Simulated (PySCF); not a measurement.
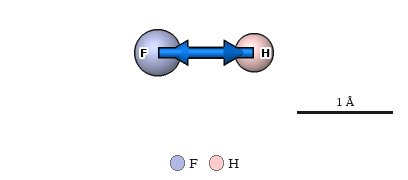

A relaxation of HF. The starting structure is drawn; blue arrows show the displacements, 20 times their true length. The two geometries are superimposed by the best rigid fit.

The picture is a ball-and-stick view, seen from a free direction.

The start comes from GFN2-xTB. Its atoms were then displaced at random by about 0.03 Å.

Level of theory: PySCF 2.14.0, density-fitted response routines, PBE0-D3(BJ)/def2-SVP geometry optimisation, gas phase. 

Q: What happened in the run?

A: The largest moves after the best rigid fit, 0.047 Å, are those of F and H atoms. By element the largest moves are F 0.047 Å, H 0.047 Å. Some distances before and after: F–H 1.014 → 0.920 Å. Over 4 geometry steps the energy falls by 0.215 eV.

The PBE0-D3(BJ)/def2-SVP geometry optimisation behind this (2 atoms in its input) needed 0.56 s on one thread of Arm Neoverse V2, with a peak memory of 0.2 GiB. The host was shared, so the time is rough.
